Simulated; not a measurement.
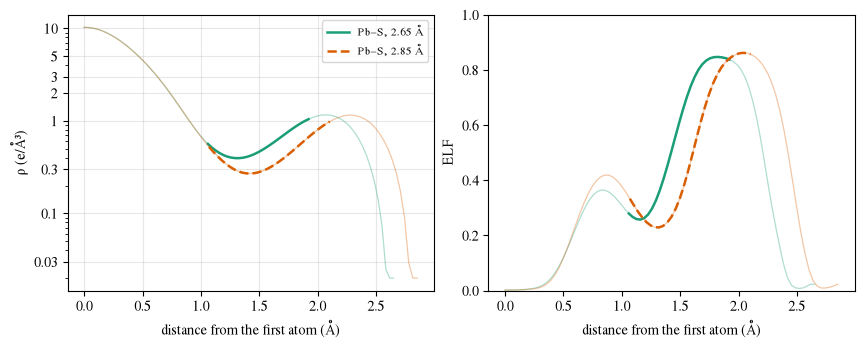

Figure. PbS. Valence charge density (pseudo) and ELF along straight lines between neighbouring atoms. Thin, pale parts lie inside the atomic spheres.

Space group Cmcm; a generated structure, not necessarily the stable one; computed pressure about 10 GPa in this cell.

The calculation used an electronic-structure code, DFT PBE+D3(BJ), scalar-relativistic, plane waves, PAW.

The density is the valence pseudo-density of a PAW calculation; it isn't the true density close to the nuclei.

### What can be read from the curves?

Pb–S (2.65 Å): ρ is about 0.4 e/Å³ halfway; the ELF peaks at about 0.85 in the valence shell of S, 0.8 Å from its nucleus, and drops to about 0.25 between the two atoms.
Pb–S (2.85 Å): ρ is about 0.27 e/Å³ halfway; the ELF peaks at about 0.85 in the valence shell of S, 0.8 Å from its nucleus, and drops to about 0.25 between the two atoms.

Cost: the PBE+D3(BJ) cell relaxation behind this (4 atoms in its input) took 60 s of wall time on 3 threads of Intel Xeon Platinum 8488C (Sapphire Rapids), with a peak memory of 0.9 GiB. The host was shared with other jobs. The program was a development build.
